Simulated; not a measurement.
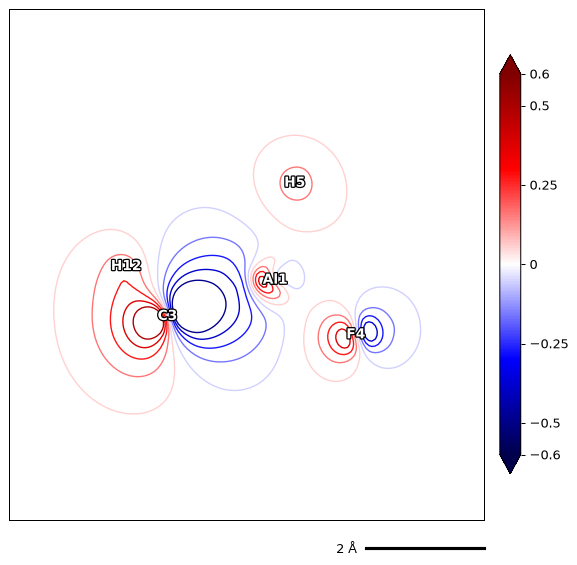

*CH$_{8}$AlFSi. The HOMO−1 on the plane of atoms C3, Al1 and F4 (values in Å⁻³ᐟ²; the overall sign is arbitrary).*

A transition-state structure; geometry: PBE0-D4/def2-TZVP.

Level of theory: RKS PBE0-D4/def2-TZVPP.

```yaml
atoms:
  - { symbol: Al, position_ang: [-0.9851, 0.1092, 0.1320] }
  - { symbol: Si, position_ang: [1.4102, -0.0522, 1.2362] }
  - { symbol: C, position_ang: [-0.8203, -0.3903, -1.7308] }
  - { symbol: F, position_ang: [-2.0557, -0.4996, 1.2362] }
  - { symbol: H, position_ang: [0.0577, 1.2407, 0.7909] }
  - { symbol: H, position_ang: [-0.8133, 1.7986, 0.3913] }
  - { symbol: H, position_ang: [2.5338, 0.3377, 0.3416] }
  - { symbol: H, position_ang: [1.6705, 0.4680, 2.6051] }
  - { symbol: H, position_ang: [1.3643, -1.5434, 1.3118] }
  - { symbol: H, position_ang: [-0.5743, -1.4499, -1.8315] }
  - { symbol: H, position_ang: [-1.7554, -0.2093, -2.2662] }
  - { symbol: H, position_ang: [-0.0324, 0.1903, -2.2165] }
```

### What is the character of this orbital?

By Hirshfeld shares it lies mainly on C3 (about 50 %) and Al1 (about 20 %). Its energy is −9.00 eV.

Timing: the PBE0-D4/def2-TZVPP run behind this (12 atoms in its input) took 2.8 s of wall time on 4 threads of Arm Neoverse V1. Command: `dft run in.yaml --threads 4 --pin off --events-out ev --progress --plain --max-ram 9574MiB`. The host was shared, and the program was a development build.
